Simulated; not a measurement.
# Run report: BH₃SClOF, geometry relaxation

BH₃SClOF, computed with RKS PBE/def2-SVP.

It belongs to a series of runs on one base structure; here: end point A relaxed. Figures and captions count atoms from 1; the log counts them from 0 in places.

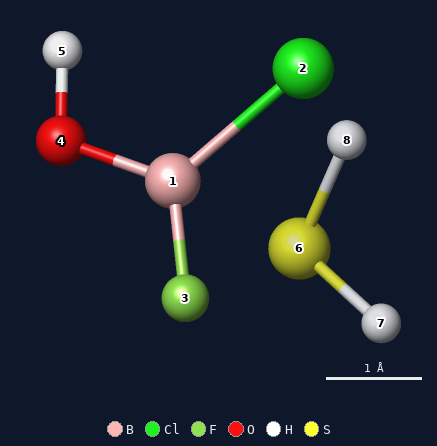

The starting structure (ball-and-stick view, seen at a tilt; atoms are numbered from 1 in the order of the input). Bond lengths as drawn: B–Cl 1.84 Å, B–F 1.33 Å, B–O 1.35 Å, H–O 0.97 Å and H–S 1.36 to 1.38 Å.

**Input**
```yaml
crystal:
  periodic: [false, false, false]
  atoms:
    - { symbol: B, position_ang: [0.061233, -0.321411, 0.059998] }
    - { symbol: Cl, position_ang: [-0.137203, -0.883877, 1.801345] }
    - { symbol: F, position_ang: [1.296451, -0.165877, -0.397978] }
    - { symbol: O, position_ang: [-0.996641, -0.261193, -0.776065] }
    - { symbol: H, position_ang: [-1.832082, -0.479854, -0.327662] }
    - { symbol: S, position_ang: [-0.098975, 2.604089, 1.057099] }
    - { symbol: H, position_ang: [1.20333, 2.481622, 1.438772] }
    - { symbol: H, position_ang: [-0.495213, 1.656601, 1.986192] }
basis:
  gaussian: { orbitals: def2-SVP }
hamiltonian:
  xc: pbe
relax:
  f_tol: 0.03
  max_steps: 50
```

Launch command:
```bash
dft run input.yaml --threads 2 --pin off --max-ram 3072MiB --backend cpu --events-out ev --progress --plain --runs-dir out
```

**What the program printed**
```
The last accepted step is kept in [file] (removed where the run ends without a failure and the disk answers)
Engine: dft, aarch64-unknown-linux-gnu
Functional definition: PBE
  parameter kappa = 0.804
  parameter beta = 0.06672455060314922
  exchange = pbe_x(kappa = kappa, mu = beta*pi^2/3)
  correlation = pbe_c(beta = beta)
1019 factors; their error is unknown
mean field evaluation 1: about -28819.0322 eV, gradient 5.5e1 eV
mean field evaluation 2: about -28800.0456 eV, gradient 1.1e2 eV
mean field evaluation 4: about -28824.0940 eV, gradient 6.9e0 eV
mean field evaluation 8: about -28824.1657 eV, gradient 1.5e-1 eV
mean field evaluation 16: about -28824.1155 eV, gradient 1.1e-4 eV
mean field -28824.11545118 eV, -1059.2667051436 hartree, gradient 1.9e-5 eV, S^2 0.000000; 0 other end points of the search recorded, 0 dependent functions left out
the calculation of the forces begins
reference -28824.11548137 eV, -1059.2667062532 hartree; 29, 29 occupied and 64, 64 virtual orbitals, 1019 factors
relax step   1: F+E_penalty+E_count = -28824.11545118 eV  Δ(F+E_penalty+E_count) = +0.000e0 eV  max|allowed force component| = 6.249e-1 eV/Å  Δτ_max = 0.0000 Å  (27 SCF iters, accepted)
these checks for a lower state are left out or cut short: starts, cluster_reference, orbital_swaps, neighbouring_geometries, increment
1019 factors; their error is unknown
mean field -28824.15937630 eV, -1059.2683193619 hartree, gradient 2.4e-5 eV, S^2 0.000000; 0 other end points of the search recorded, 0 dependent functions left out
[... from here on the field's lines of each further geometry are left out, up to the last ...]
relax step   2: F+E_penalty+E_count = -28824.15937630 eV  Δ(F+E_penalty+E_count) = -4.393e-2 eV  max|allowed force component| = 5.691e-1 eV/Å  Δτ_max = 0.1945 Å  (26 SCF iters, accepted)
relax step   3: F+E_penalty+E_count = -28824.17242015 eV  Δ(F+E_penalty+E_count) = -1.304e-2 eV  max|allowed force component| = 2.315e-1 eV/Å  Δτ_max = 0.0948 Å  (28 SCF iters, accepted)
relax step   4: F+E_penalty+E_count = -28824.17787887 eV  Δ(F+E_penalty+E_count) = -5.459e-3 eV  max|allowed force component| = 1.955e-1 eV/Å  Δτ_max = 0.0403 Å  (27 SCF iters, accepted)
relax step   5: F+E_penalty+E_count = -28824.18081673 eV  Δ(F+E_penalty+E_count) = -2.938e-3 eV  max|allowed force component| = 1.068e-1 eV/Å  Δτ_max = 0.0377 Å  (26 SCF iters, accepted)
relax step   6: F+E_penalty+E_count = -28824.18561183 eV  Δ(F+E_penalty+E_count) = -4.795e-3 eV  max|allowed force component| = 1.868e-1 eV/Å  Δτ_max = 0.1373 Å  (28 SCF iters, accepted)
relax step   7: F+E_penalty+E_count = -28824.18865256 eV  Δ(F+E_penalty+E_count) = -3.041e-3 eV  max|allowed force component| = 2.583e-1 eV/Å  Δτ_max = 0.0856 Å  (28 SCF iters, accepted)
relax step   8: F+E_penalty+E_count = -28824.19282451 eV  Δ(F+E_penalty+E_count) = -4.172e-3 eV  max|allowed force component| = 2.325e-1 eV/Å  Δτ_max = 0.0728 Å  (26 SCF iters, accepted)
relax step   9: F+E_penalty+E_count = -28824.19737782 eV  Δ(F+E_penalty+E_count) = -4.553e-3 eV  max|allowed force component| = 2.397e-1 eV/Å  Δτ_max = 0.1235 Å  (29 SCF iters, accepted)
relax step  10: F+E_penalty+E_count = -28824.19879957 eV  Δ(F+E_penalty+E_count) = -1.422e-3 eV  max|allowed force component| = 2.378e-1 eV/Å  Δτ_max = 0.1123 Å  (29 SCF iters, accepted)
relax step  11: F+E_penalty+E_count = -28824.19798874 eV  Δ(F+E_penalty+E_count) = +8.108e-4 eV  max|allowed force component| = 2.683e-1 eV/Å  Δτ_max = 0.0837 Å  (29 SCF iters, rejected (line search))
relax step  12: F+E_penalty+E_count = -28824.20265360 eV  Δ(F+E_penalty+E_count) = -3.854e-3 eV  max|allowed force component| = 4.742e-2 eV/Å  Δτ_max = 0.0415 Å  (25 SCF iters, accepted)
relax step  13: F+E_penalty+E_count = -28824.20362797 eV  Δ(F+E_penalty+E_count) = -9.744e-4 eV  max|allowed force component| = 5.762e-2 eV/Å  Δτ_max = 0.0685 Å  (24 SCF iters, accepted)
relax step  14: F+E_penalty+E_count = -28824.20396579 eV  Δ(F+E_penalty+E_count) = -3.378e-4 eV  max|allowed force component| = 4.546e-2 eV/Å  Δτ_max = 0.0377 Å  (25 SCF iters, accepted)
the calculation of the forces begins
reference -28824.20415202 eV, -1059.2699648393 hartree; 29, 29 occupied and 64, 64 virtual orbitals, 1019 factors
relax step  15: F+E_penalty+E_count = -28824.20412175 eV  Δ(F+E_penalty+E_count) = -1.560e-4 eV  max|allowed force component| = 2.692e-2 eV/Å  Δτ_max = 0.0159 Å  (26 SCF iters, accepted)
```

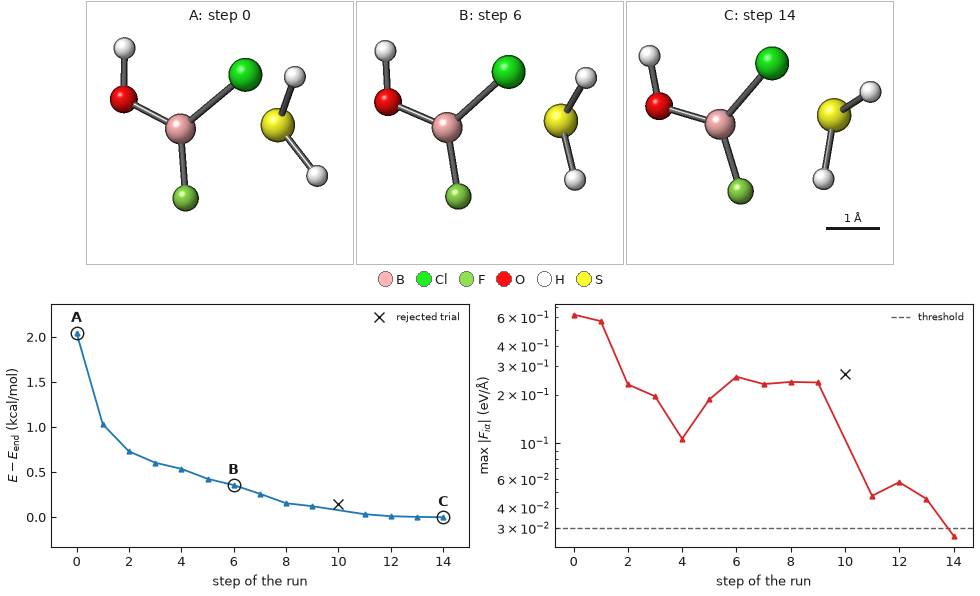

Frames of the relaxation (ball-and-stick view, seen at a tilt) above the curves, on which the letters mark them (the first geometry is step 0 here and step 1 in the log).

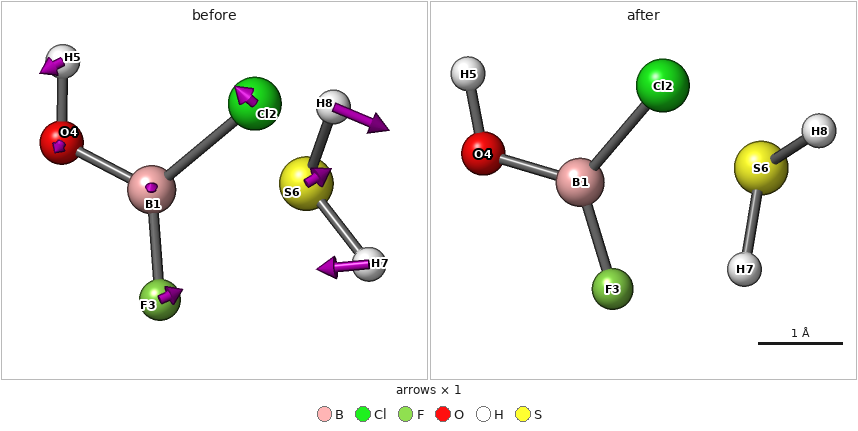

Before (left) and after (right) the relaxation, at one scale (ball-and-stick view, seen at a tilt). The pink arrows give the displacements, at true length. H8 moves most after the best rigid fit: 0.73 Å. By element the largest moves are H 0.73 Å, S 0.38 Å, Cl 0.35 Å, F 0.32 Å, O 0.17 Å, B 0.12 Å. Distances before and after: B1–Cl2 1.841 → 1.783 Å, S6–H8 1.385 → 1.362 Å, B1–F3 1.327 → 1.334 Å. After 14 geometry steps the energy has fallen by 2.04 kcal/mol. Largest force component: 0.62 eV/Å at the start, 0.027 eV/Å at the end. The line search rejected the trial step at point 10 (counted from 0) and went back. (Atoms are counted from 1 in the order of the input.)

```
1019 factors; their error is unknown
mean field -28824.20412175 eV, -1059.2699637269 hartree, gradient 7.4e-5 eV, S^2 0.000000; 1 other end points of the search recorded, 0 dependent functions left out
the calculation of the forces begins
reference -28824.20415202 eV, -1059.2699648393 hartree; 29, 29 occupied and 64, 64 virtual orbitals, 1019 factors
Total energy: -28824.20415202 eV, -1059.2699648393 hartree
Atom 0 at     0.011528    -0.416572     0.122930 Å, force     0.010482     0.017595    -0.020384 eV/Å
Atom 1 at    -0.396477    -1.100634     1.718380 Å, force     0.000595    -0.002666     0.000532 eV/Å
Atom 2 at     1.267604    -0.024138    -0.094071 Å, force    -0.003616    -0.010972     0.012185 eV/Å
Atom 3 at    -0.875618    -0.343945    -0.892306 Å, force    -0.005530     0.000600     0.013478 eV/Å
Atom 4 at    -1.767919    -0.629514    -0.628183 Å, force    -0.001876    -0.005594    -0.004518 eV/Å
Atom 5 at    -0.197311     2.789883     1.357031 Å, force     0.013325    -0.022314     0.020635 eV/Å
Atom 6 at     0.987393     2.382787     0.824269 Å, force    -0.011504     0.003697     0.004987 eV/Å
Atom 7 at    -0.028300     1.972234     2.433652 Å, force    -0.001876     0.019654    -0.026916 eV/Å
Dipole moment:    -0.227785    -0.174702     0.069672 e Å
```

**Trajectory as extended XYZ (Å, eV, eV/Å), 15 frames, from step=1 to step=15**
```
8
Properties=species:S:1:pos:R:3:forces:R:3 step=1 energy=-28824.11545
B     0.0612   -0.3214    0.0600   -0.0637  -0.3396   0.5559
Cl   -0.1372   -0.8839    1.8013    0.0720   0.1183  -0.6249
F     1.2965   -0.1659   -0.3980   -0.0381   0.0526   0.0262
O    -0.9966   -0.2612   -0.7761    0.0481  -0.0382   0.0007
H    -1.8321   -0.4799   -0.3277   -0.0225   0.0247  -0.0046
S    -0.0990    2.6041    1.0571   -0.1336  -0.2286   0.3546
H     1.2033    2.4816    1.4388   -0.0397  -0.0199  -0.0078
H    -0.4952    1.6566    1.9862    0.1777   0.4305  -0.3002
8
Properties=species:S:1:pos:R:3:forces:R:3 step=2 energy=-28824.15938
B     0.0543   -0.4444    0.0295   -0.0231   0.0039   0.4684
Cl   -0.1465   -1.0340    1.7441    0.0695   0.1639  -0.5691
F     1.2864   -0.1930   -0.4031   -0.1826  -0.0879   0.0397
O    -1.0035   -0.3111   -0.8008    0.1459  -0.1046   0.0406
H    -1.8433   -0.5391   -0.3647   -0.0109   0.0089  -0.0059
S    -0.0880    2.7610    1.1261    0.0435  -0.1705   0.2340
H     1.2219    2.5544    1.4513   -0.0926   0.0193  -0.0644
H    -0.4803    1.8362    2.0594    0.0503   0.1670  -0.1433
8
Properties=species:S:1:pos:R:3:forces:R:3 step=3 energy=-28824.17242
B     0.0474   -0.4577    0.0231    0.0423  -0.2315   0.0264
Cl   -0.1538   -1.0517    1.7089    0.0150   0.1326  -0.1175
F     1.2837   -0.2343   -0.4170   -0.1753   0.0599   0.0443
O    -1.0007   -0.3675   -0.8268    0.0978   0.0677   0.0661
H    -1.8460   -0.5702   -0.3878    0.0172   0.0015  -0.0267
S    -0.0886    2.8249    1.1784    0.1405  -0.1007   0.0964
H     1.2286    2.5753    1.4467   -0.1383   0.0304  -0.0667
H    -0.4698    1.9114    2.1162    0.0007   0.0401  -0.0223
8
Properties=species:S:1:pos:R:3:forces:R:3 step=4 energy=-28824.17788
B     0.0464   -0.4747    0.0183    0.0485   0.1010  -0.0945
Cl   -0.1631   -1.0181    1.7067   -0.0032  -0.0266   0.0706
F     1.2808   -0.2147   -0.4091   -0.1667  -0.0423   0.0116
O    -0.9965   -0.3822   -0.8382    0.0952  -0.0197   0.0454
H    -1.8448   -0.5844   -0.4041    0.0255  -0.0011  -0.0345
S    -0.0921    2.8248    1.1975    0.1955  -0.0086   0.0160
H     1.2302    2.5506    1.4194   -0.1762   0.0313  -0.0623
H    -0.4599    1.9289    2.1511   -0.0187  -0.0341   0.0476
8
Properties=species:S:1:pos:R:3:forces:R:3 step=5 energy=-28824.18082
B     0.0462   -0.4627    0.0209    0.0138   0.0612  -0.0549
Cl   -0.1699   -0.9962    1.7134   -0.0037  -0.0236   0.0442
F     1.2812   -0.2060   -0.4027   -0.1068  -0.0196   0.0022
O    -0.9908   -0.3832   -0.8432    0.0785  -0.0166   0.0403
H    -1.8409   -0.5872   -0.4140    0.0165   0.0023  -0.0296
S    -0.0972    2.8123    1.2036    0.1001  -0.0051   0.0165
H     1.2245    2.5270    1.3907   -0.1000   0.0106  -0.0388
H    -0.4523    1.9261    2.1730    0.0017  -0.0093   0.0202
8
Properties=species:S:1:pos:R:3:forces:R:3 step=6 energy=-28824.18561
B     0.0439   -0.4361    0.0322   -0.0873  -0.0137  -0.0171
Cl   -0.1988   -0.9584    1.7263   -0.0088  -0.0244   0.0011
F     1.2816   -0.1695   -0.3694    0.0318   0.0292  -0.0111
O    -0.9698   -0.3885   -0.8613    0.0471  -0.0127   0.0614
H    -1.8282   -0.6030   -0.4546    0.0112   0.0100  -0.0224
S    -0.1179    2.7952    1.2347    0.1316  -0.0614   0.0562
H     1.2056    2.4507    1.2781   -0.1868   0.0199  -0.0010
H    -0.4156    1.9396    2.2555    0.0612   0.0530  -0.0671
8
Properties=species:S:1:pos:R:3:forces:R:3 step=7 energy=-28824.18865
B     0.0418   -0.4309    0.0425   -0.1022  -0.0345   0.0098
Cl   -0.2207   -0.9716    1.7294   -0.0024  -0.0021  -0.0441
F     1.2821   -0.1439   -0.3373    0.0402   0.0337  -0.0029
O    -0.9572   -0.3851   -0.8671    0.0394  -0.0142   0.0699
H    -1.8206   -0.6124   -0.4779    0.0168   0.0128  -0.0211
S    -0.1262    2.8147    1.2638    0.2138  -0.1158   0.0508
H     1.1844    2.4142    1.2037   -0.2583   0.0605   0.0128
H    -0.3827    1.9452    2.2847    0.0527   0.0597  -0.0753
8
Properties=species:S:1:pos:R:3:forces:R:3 step=8 energy=-28824.19282
B     0.0350   -0.4234    0.0575   -0.0617  -0.0206   0.0206
Cl   -0.2505   -0.9964    1.7296    0.0038   0.0076  -0.0514
F     1.2777   -0.1039   -0.2924    0.0030   0.0144   0.0058
O    -0.9464   -0.3788   -0.8702    0.0143  -0.0176   0.0579
H    -1.8141   -0.6263   -0.5025    0.0344   0.0154  -0.0251
S    -0.1311    2.8207    1.2802    0.2124  -0.1223   0.0352
H     1.1645    2.3968    1.1358   -0.2325   0.0724   0.0129
H    -0.3343    1.9414    2.3036    0.0262   0.0507  -0.0557
8
Properties=species:S:1:pos:R:3:forces:R:3 step=9 energy=-28824.19738
B     0.0204   -0.4079    0.0847   -0.0453  -0.0070   0.0329
Cl   -0.3094   -1.0380    1.7273    0.0172   0.0190  -0.0583
F     1.2650   -0.0339   -0.2076   -0.0363  -0.0194   0.0028
O    -0.9260   -0.3694   -0.8788   -0.0474  -0.0319   0.0657
H    -1.8012   -0.6519   -0.5520    0.1135   0.0348  -0.0427
S    -0.1447    2.8074    1.2980    0.2175  -0.1688   0.0749
H     1.1288    2.3834    1.0183   -0.2397   0.0762   0.0394
H    -0.2320    1.9404    2.3518    0.0204   0.0972  -0.1148
8
Properties=species:S:1:pos:R:3:forces:R:3 step=10 energy=-28824.19880
B     0.0202   -0.4129    0.0942   -0.0765  -0.1681   0.0167
Cl   -0.3424   -1.0614    1.7218    0.0109   0.0616  -0.0481
F     1.2741   -0.0560   -0.1744    0.0042   0.0672   0.0018
O    -0.9046   -0.3693   -0.8899   -0.0140   0.0329   0.0629
H    -1.7874   -0.6466   -0.5828    0.0677   0.0241  -0.0242
S    -0.1573    2.8411    1.3517    0.2303  -0.1847   0.0003
H     1.0627    2.3782    0.9278   -0.2378   0.0892   0.0847
H    -0.1643    1.9571    2.3934    0.0152   0.0777  -0.0942
8
Properties=species:S:1:pos:R:3:forces:R:3 step=11 energy=-28824.19799 accepted=F
B     0.0214   -0.4226    0.1036   -0.1321   0.1805   0.1167
Cl   -0.3747   -1.0517    1.7301    0.0375  -0.0415  -0.0968
F     1.2694   -0.0168   -0.1273    0.0082  -0.0782  -0.0359
O    -0.8901   -0.3502   -0.8910    0.0607  -0.0884   0.0283
H    -1.7745   -0.6422   -0.6057    0.0251   0.0121  -0.0114
S    -0.1723    2.8138    1.3618    0.2600  -0.1610  -0.0166
H     1.0211    2.3571    0.8582   -0.2683   0.0964   0.1220
H    -0.0994    1.9427    2.4121    0.0090   0.0801  -0.1063
8
Properties=species:S:1:pos:R:3:forces:R:3 step=12 energy=-28824.20265
B     0.0165   -0.4122    0.1025   -0.0465  -0.0061   0.0474
Cl   -0.3539   -1.0676    1.7237    0.0124   0.0124  -0.0421
F     1.2660   -0.0247   -0.1486    0.0038  -0.0035  -0.0096
O    -0.9013   -0.3570   -0.8863    0.0096  -0.0115   0.0187
H    -1.7827   -0.6478   -0.5909    0.0202   0.0095  -0.0135
S    -0.1605    2.8176    1.3405    0.0325  -0.0373   0.0155
H     1.0534    2.3732    0.9112   -0.0323   0.0162   0.0000
H    -0.1366    1.9487    2.3895    0.0003   0.0203  -0.0165
8
Properties=species:S:1:pos:R:3:forces:R:3 step=13 energy=-28824.20363
B     0.0116   -0.4109    0.1199    0.0390  -0.0009  -0.0576
Cl   -0.3787   -1.0937    1.7199   -0.0012   0.0062   0.0205
F     1.2641   -0.0154   -0.1121   -0.0108  -0.0108   0.0293
O    -0.8842   -0.3499   -0.8882   -0.0233   0.0155   0.0179
H    -1.7733   -0.6348   -0.6126   -0.0026  -0.0096  -0.0114
S    -0.1787    2.8026    1.3492   -0.0065   0.0023  -0.0042
H     1.0145    2.3745    0.8549    0.0017   0.0011  -0.0054
H    -0.0744    1.9576    2.4107    0.0036  -0.0038   0.0110
8
Properties=species:S:1:pos:R:3:forces:R:3 step=14 energy=-28824.20397
B     0.0114   -0.4143    0.1221    0.0318   0.0166  -0.0455
Cl   -0.3911   -1.0956    1.7195   -0.0006  -0.0016   0.0120
F     1.2663   -0.0204   -0.1007   -0.0101  -0.0147   0.0248
O    -0.8775   -0.3476   -0.8919   -0.0159   0.0081   0.0172
H    -1.7694   -0.6306   -0.6237   -0.0047  -0.0098  -0.0077
S    -0.1914    2.7933    1.3553    0.0122  -0.0201   0.0155
H     0.9950    2.3777    0.8328   -0.0136   0.0043   0.0062
H    -0.0425    1.9675    2.4284    0.0010   0.0171  -0.0225
8
Properties=species:S:1:pos:R:3:forces:R:3 step=15 energy=-28824.20412
B     0.0115   -0.4166    0.1229    0.0105   0.0176  -0.0204
Cl   -0.3965   -1.1006    1.7184    0.0006  -0.0027   0.0005
F     1.2676   -0.0241   -0.0941   -0.0036  -0.0110   0.0122
O    -0.8756   -0.3439   -0.8923   -0.0055   0.0006   0.0135
H    -1.7679   -0.6295   -0.6282   -0.0019  -0.0056  -0.0045
S    -0.1973    2.7899    1.3570    0.0133  -0.0223   0.0206
H     0.9874    2.3828    0.8243   -0.0115   0.0037   0.0050
H    -0.0283    1.9722    2.4337   -0.0019   0.0197  -0.0269
```

**Key numbers**

```csv
quantity,value
outcome,converged
total energy,−28824.2042 eV
mean-field energy,−28824.2042 eV
largest force (length of the vector) at the end,0.033 eV/Å
hardware,"2 threads of Arm Neoverse V1, 24 GiB of memory available, shared host"
wall time,32 s (CPU time 61 s)
peak memory,0.17 GiB
```
